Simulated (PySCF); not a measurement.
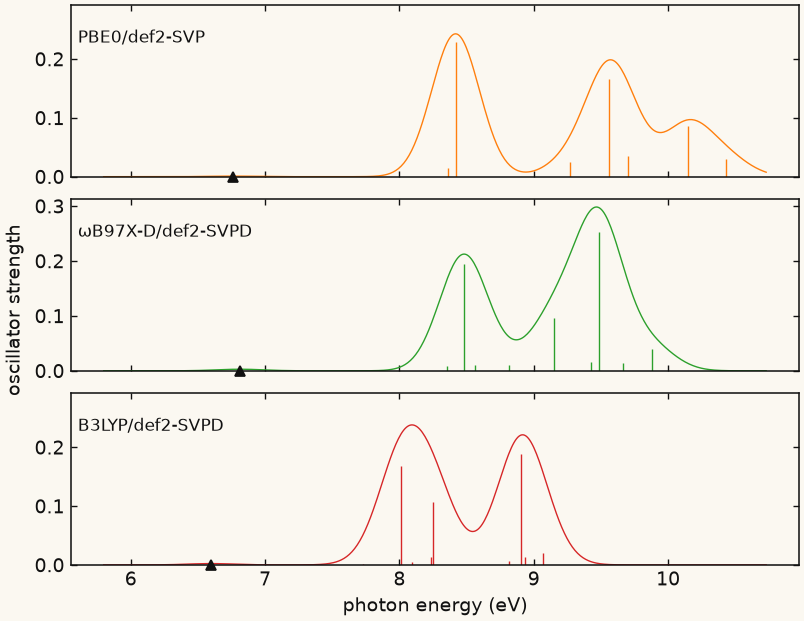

Vertical TDDFT spectra of C₂H₇BO, SMILES CBOC at one geometry and several levels (PySCF 2.14.0, at a PBE0-D3(BJ)/def2-SVP geometry (no frequency check)); sticks with Gaussians of 1/e half-width 0.25 eV, the triangle marks S1, which has the same leading orbital pair at all these levels. Only the lowest states were computed, so the high end is incomplete. States within 0.01 eV of each other are merged, with their strengths summed. The highest state may be half of a pair whose partner wasn't computed.

Order the levels by their S1 energy.

From lowest to highest: B3LYP/def2-SVPD 6.60 eV, PBE0/def2-SVP 6.76 eV, ωB97X-D/def2-SVPD 6.81 eV; a spread of 0.22 eV.

Caveats, for all or some of the runs: core orbitals are frozen in the response; def2-SVP has no diffuse functions, so states with Rydberg character are missing or too high; one conformer of a flexible molecule; states above the negative HOMO energy depend on the basis.

Wall times with 11 atoms in the input: TDDFT PBE0/def2-SVP, 4.2 s; TDDFT B3LYP/def2-SVPD, 27 s; TDDFT wB97X-D/def2-SVPD, 27 s. They ran on one thread of Intel Xeon 6975P-C. Each time covers all that its run computed. The hosts were shared, so the times are rough.
